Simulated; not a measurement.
```xyz
10
charge 0, multiplicity 1
Al   -0.5081    1.4513    0.0305
C    -0.5610   -0.2483    1.0383
B     0.8199   -0.7160   -0.8946
C     0.1733   -1.1882    0.3865
H    -1.7041    1.7989   -0.9554
H     0.5368    2.5681    0.4596
H    -1.0580   -0.5182    1.9719
H     0.2806   -2.2038    0.7687
H     0.6288    0.4606   -1.2315
H     1.5094   -1.3109   -1.6636
```

Work out the structure from the coordinates.

Formula C₂H₆AlB. The point group is Cs.

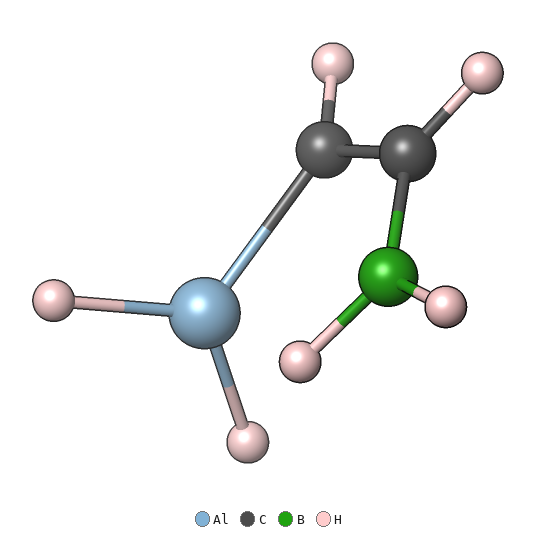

Simulated data, not a measurement (program: the program).

Time and hardware: the PBE-D4/def2-TZVPP run behind this (10 atoms in its input) took 1.1 s of wall time on 2 threads of AMD EPYC 9R45. The host was shared with other jobs. The program was a development build.
